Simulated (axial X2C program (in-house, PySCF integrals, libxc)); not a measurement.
# BiP⁻: from the state search to constants, part 2 of 2

Computed with an in-house X2C program for linear molecules on PySCF integrals; all-electron X2C, Bi dyall-acv3z, P dyall-av3z. The steps go on from the part before.

## 9. PBE0, 2c

State followed: Ω = 1/2 (excess of +ω over −ω: ω = 1/2). The scan is laid around 2.404 Å, a first estimate of the minimum, and this SCF restarts from the orbitals of the search.

The SCF at the reference distance of 2.404 Å:

```text
two-component X2C + atomic mean field  PBE0
basis functions 233  fitting functions 1249  grid points 5081
iter        total energy     max residual
   1     -21883.476003320     2.78e+01
   2     -21884.849691252     6.88e+00
   3     -21885.004599590     1.42e+00
   4     -21885.009964422     6.92e-01
   5     -21885.016468514     4.94e-01
   6     -21885.022475332     2.83e-01
   7     -21885.025364361     1.25e-01
   8     -21885.025722598     6.21e-02
   9     -21885.025766902     1.59e-02
  10     -21885.025771543     5.62e-03
  11     -21885.025772528     3.06e-03
  12     -21885.025772650     1.17e-03
  13     -21885.025772681     3.04e-04
  14     -21885.025772695     2.72e-04
  15     -21885.025772698     1.03e-04
  16     -21885.025772699     7.65e-05
  17     -21885.025772699     2.78e-05
  18     -21885.025772699     1.46e-05
converged
one-electron -30464.42772917  Coulomb 8753.45470001  exact exchange -105.08890702  xc functional -321.88055642  nuclear repulsion 274.05392163  atomic mean-field constant -21.13720174
```

Along the bond, energies from the lowest point:

```tsv
R (Å)	E (eV)	μ (D)	HOMO (eV)	LUMO (eV)	iterations
2.188	0.3826	-4.53	0.73	2.53	34
2.260	0.1430	-4.80	0.58	2.46	28
2.332	0.0261	-5.03	0.44	2.37	27
2.404	0.0000	-5.22	0.30	2.29	18
2.488	0.0507	-5.40	0.16	2.21	29
2.572	0.1594	-5.52	0.03	2.15	29
```

Dipoles are positive if P is the positive end and refer to the centre of mass.

Outer spinors at the reference distance:

| ω | occupied | ε (eV) | atomic character | λ mixture |
| --- | --- | --- | --- | --- |
| 1/2 | yes | -25.22 | 99% Bi d | 58% π, 42% σ |
| 3/2 | yes | -25.22 | 100% Bi d | 81% δ, 19% π |
| -1/2 | yes | -25.21 | 99% Bi d | 58% π, 42% σ |
| -3/2 | yes | -25.18 | 100% Bi d | 80% δ, 20% π |
| -1/2 | yes | -22.29 | 99% Bi d | 58% σ, 42% π |
| 1/2 | yes | -22.28 | 99% Bi d | 58% σ, 42% π |
| -5/2 | yes | -22.22 | 100% Bi d | 100% δ |
| 3/2 | yes | -22.21 | 100% Bi d | 81% π, 19% δ |
| 5/2 | yes | -22.21 | 100% Bi d | 100% δ |
| -3/2 | yes | -22.20 | 100% Bi d | 80% π, 20% δ |
| -1/2 | yes | -11.87 | 43% Bi s, 36% P s, 8% P p | 100% σ |
| 1/2 | yes | -11.56 | 50% Bi s, 28% P s, 10% P p | 100% σ |
| -1/2 | yes | -8.45 | 38% P s, 31% Bi s, 12% Bi p | 100% σ |
| 1/2 | yes | -7.73 | 45% P s, 24% Bi s, 15% Bi p | 100% σ |
| 1/2 | yes | -2.45 | 51% Bi p, 39% P p, 3% P s | 62% π, 38% σ |
| -1/2 | yes | -2.31 | 52% Bi p, 37% P p, 3% P s | 72% σ, 28% π |
| 1/2 | yes | -1.49 | 60% P p, 29% Bi p, 3% Bi d | 57% σ, 43% π |
| -3/2 | yes | -1.32 | 66% P p, 25% Bi p, 4% Bi d | 100% π |
| -1/2 | yes | -1.12 | 48% Bi p, 42% P p, 4% P d | 74% π, 26% σ |
| 3/2 | yes | -0.71 | 50% P p, 42% Bi p, 3% P d | 100% π |
| 1/2 | yes | 0.30 | 39% Bi p, 35% P p, 11% Bi d | 93% π, 7% σ |
| -3/2 | no | 2.29 | 59% Bi p, 15% P p, 13% Bi d | 100% π |
| -1/2 | no | 2.46 | 48% P p, 21% Bi p, 18% Bi d | 97% π, 3% σ |
| 3/2 | no | 2.66 | 49% Bi p, 24% P p, 16% Bi d | 100% π |
| -1/2 | no | 2.75 | 84% Bi p, 8% P p, 5% Bi s | 100% σ |

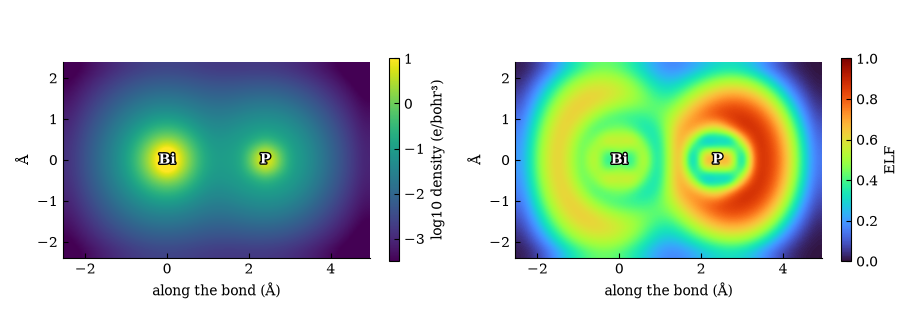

PBE0 fields in a plane through the axis, from a grid of 0.3 Å; Bi lies at z = 0 and P at z = 2.404 Å; the ELF is damped to zero where the density is low.

Re = 2.393 Å, ωe = 365 cm⁻¹, Be = 0.1091 cm⁻¹, De = 2.97 eV, μ = -5.20 D.

## 10. HF, 2c

Output at 2.404 Å:

```text
two-component X2C + atomic mean field  HF
basis functions 233  fitting functions 1249  grid points 5081
iter        total energy     max residual
   1     -21878.411937326     1.08e+00
   2     -21878.451829297     1.40e-02
   3     -21878.455073892     6.73e-02
   4     -21878.457773032     5.75e-02
   5     -21878.459517209     8.94e-03
   6     -21878.460658141     2.42e-02
   7     -21878.461276286     2.10e-02
   8     -21878.461637258     3.96e-03
   9     -21878.461780372     3.63e-03
  10     -21878.461807724     2.76e-03
  11     -21878.461812944     4.66e-04
  12     -21878.461814380     3.71e-04
  13     -21878.461815105     4.03e-04
  14     -21878.461815319     1.41e-04
  15     -21878.461815409     5.84e-05
  16     -21878.461815431     6.65e-05
  17     -21878.461815439     1.79e-05
  18     -21878.461815441     5.41e-06
  19     -21878.461815442     9.88e-06
  20     -21878.461815442     3.24e-06
  21     -21878.461815442     7.79e-07
converged
one-electron -30464.87532541  Coulomb 8754.04922937  exact exchange -420.55243930  xc functional 0.00000000  nuclear repulsion 274.05392163  atomic mean-field constant -21.13720174
```

No constants are quoted: too few points lie around the minimum for a second fit to confirm the first.

## 11. BP86, 2c

The SCF at the reference distance of 2.404 Å:

```text
two-component X2C + atomic mean field  BP86
basis functions 233  fitting functions 1249  grid points 5081
iter        total energy     max residual
   1     -21887.974358071     3.74e-01
   2     -21887.980711232     6.23e-03
   3     -21887.980743089     2.36e-02
   4     -21887.980972618     5.70e-03
   5     -21887.981044910     2.65e-03
   6     -21887.981073941     8.68e-04
   7     -21887.981081980     1.43e-03
   8     -21887.981084859     3.35e-04
   9     -21887.981084989     1.71e-04
  10     -21887.981085040     3.30e-05
  11     -21887.981085042     2.03e-05
  12     -21887.981085043     1.47e-06
converged
one-electron -30463.60136381  Coulomb 8752.60587272  exact exchange 0.00000000  xc functional -429.90231384  nuclear repulsion 274.05392163  atomic mean-field constant -21.13720174
```

No constants are quoted: too few points lie around the minimum for a second fit to confirm the first.

## 12. Correlated methods, 2c

Correlated methods: 11 electrons correlated (frozen shells, counted by type: Bi 5 s, 4 p, 3 d, 1 f; P 2 s, 1 p), 281 virtual spinors in MP2, 90 natural virtuals in coupled cluster.

Output of the correlated part at 2.404 Å:

```text
correlated 11  virtual 281  natural virtual 90  E(MP2) -0.220364159  MP2 remainder -0.010768504
iter   CCSD correlation   residual
   1     -0.226294639   1.50e-01
   2     -0.235526961   7.52e-02
   3     -0.239442061   4.94e-02
   4     -0.242182355   3.29e-02
   5     -0.243233501   1.43e-02
   6     -0.243426757   6.35e-03
   7     -0.243560308   3.16e-03
   8     -0.243555814   1.51e-03
   9     -0.243562715   6.84e-04
  10     -0.243566740   3.35e-04
  11     -0.243565581   1.86e-04
  12     -0.243567362   1.03e-04
  13     -0.243566268   4.96e-05
  14     -0.243566846   2.25e-05
  15     -0.243567210   9.88e-06
  16     -0.243567512   5.17e-06
  17     -0.243567659   2.39e-06
  18     -0.243567714   1.06e-06
  19     -0.243567748   5.62e-07
  20     -0.243567768   2.46e-07
(T) -0.015545067  T1 0.0946  D1 0.2053  max T2 0.102
```

MP2: No constants are quoted: the reference is strongly spin-contaminated.

CCSD: No constants are quoted: too few points lie around the minimum for a second fit to confirm the first.

CCSD(T): No constants are quoted: too few points lie around the minimum for a second fit to confirm the first.

## 13. A higher determinant, 2c

State: Ω = 3/2 (excess of +ω over −ω: ω = 3/2).

Output at the reference distance:

```text
two-component X2C + atomic mean field  PBE0
basis functions 233  fitting functions 1249  grid points 5081
iter        total energy     max residual
   1     -21883.458125257     2.78e+01
   2     -21884.823833675     5.72e+00
   3     -21884.986442673     1.52e+00
   4     -21884.997855951     2.23e-01
   5     -21884.998533407     4.84e-01
   6     -21885.003865585     7.79e-02
   7     -21885.005372935     1.67e-01
   8     -21885.005940372     4.48e-02
   9     -21885.005961806     1.09e-02
  10     -21885.005968586     3.93e-03
  11     -21885.005969330     3.41e-03
  12     -21885.005969707     1.31e-03
  13     -21885.005970094     1.48e-03
  14     -21885.005970209     8.90e-04
  15     -21885.005970245     2.42e-04
  16     -21885.005970253     2.23e-04
  17     -21885.005970253     6.23e-05
  18     -21885.005970254     2.36e-05
  19     -21885.005970254     3.36e-06
converged
one-electron -30463.40893514  Coulomb 8752.43309695  exact exchange -105.08265313  xc functional -321.86419883  nuclear repulsion 274.05392163  atomic mean-field constant -21.13720174
```

```tsv
R (Å)	E above the lowest PBE0 point (eV)
2.188	0.855
2.260	0.639
2.332	0.544
2.404	0.539
2.488	0.613
2.572	0.744
```

Re = 2.372 Å, ωe = 382 cm⁻¹, Be = 0.1111 cm⁻¹, μ = -4.16 D. Te = 0.53 eV.

## 14. The 2c curves together

Energy (eV) of the followed determinant, 2c, from each level's lowest point:

```tsv
R (Å)	PBE0	HF	MP2 (spin-contaminated)	CCSD	CCSD(T)	BP86
2.188	0.383	0.666	0.295	0.451	0.454	0.484
2.260	0.143	0.359	0.091	0.184	0.183	0.209
2.332	0.026	0.165	0.004	0.045	0.043	0.057
2.404	0.000	0.054	0.000	0.000	0.000	0.000
2.488	0.051	0.000	0.067	0.033	0.038	0.020
2.572	0.159	0.000	0.181	0.128	0.140	0.107
```

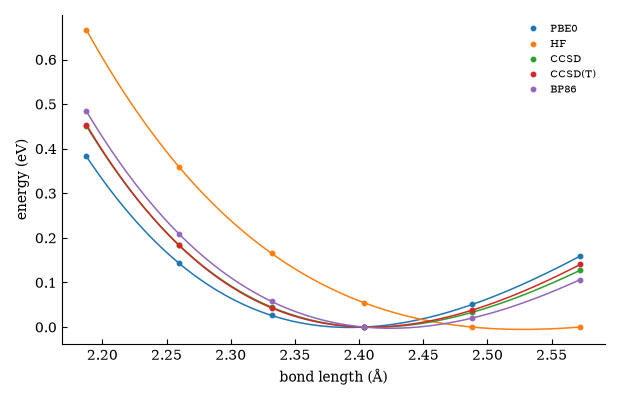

Curves of the followed state, 2c, each from its own lowest point. Left out: MP2.

Time for the job: 4.4 min (1 thread of Arm Neoverse V1, shared host); peak memory 0.78 GiB.

## 15. Constants

This closing draws on all 2 parts.

Lowest determinant that the search found at its distance, spin-free: M_S = 1/2, Λ = 1 (beyond closed shells: π+α).

Lowest determinant that the search found at its distance, 2c: Ω = 1/2 (excess of +ω over −ω: ω = 1/2).

| Hamiltonian | level | Re (Å) | ωe (cm⁻¹) | De (eV) |
| --- | --- | --- | --- | --- |
| spin-free | PBE0 | 2.356 | 416 | 3.25 |
| spin-free | CCSD | 2.375 | 390 | 2.69 |
| spin-free | CCSD(T) | 2.375 | 402 | 2.96 |
| spin-free | BP86 | 2.397 | 381 | 3.68 |
| 2c | PBE0 | 2.393 | 365 | 2.97 |

No constants: spin-free HF (too few points lie around the minimum for a second fit to confirm the first); spin-free MP2 (the reference is strongly spin-contaminated); 2c HF (too few points lie around the minimum for a second fit to confirm the first); 2c MP2 (the reference is strongly spin-contaminated); 2c CCSD (too few points lie around the minimum for a second fit to confirm the first); 2c CCSD(T) (too few points lie around the minimum for a second fit to confirm the first); 2c BP86 (too few points lie around the minimum for a second fit to confirm the first).

Time per point (s) on 1 thread of Arm Neoverse V1, shared host (2c runs); the times are rough: PBE0 3.3.

At PBE0, going from spin-free to two-component changes Re by +37 mÅ, ωe by -12.3 %, so spin–orbit coupling matters for this bond. De moves by -0.28 eV; both De rest on single-determinant atoms, which can miss part of an open shell's spin–orbit lowering. The highest occupied level is positive at the mean-field levels quoted, but negative in the Hartree–Fock runs, so self-interaction plays a part.

De refers to Bi- + P, each in the lowest determinant found, which need not be this curve's own limit. The state is a single determinant with fixed occupations, the lowest that a limited PBE0 search found. De is counted from the lowest determinant-based energies of the atoms at the same level, without counterpoise correction. Density functionals use the spin component along the axis (collinear). CCSD and (T) use frozen natural virtuals with an MP2 correction for the truncation. The spin-free determinant is spin-contaminated at some levels. With the outer-core shells frozen, correlated bond lengths of heavy atoms tend to come out a few hundredths of an ångström too long. T1 at Re is 0.084 (Lee–Taylor), above the customary mark of 0.02.

Run times: 13 timed runs behind this (inputs of 2 atoms) took 5.6 to 55 s of wall time each (median 19 s), on one thread of Arm Neoverse V1. The machines were shared, so the times are rough.
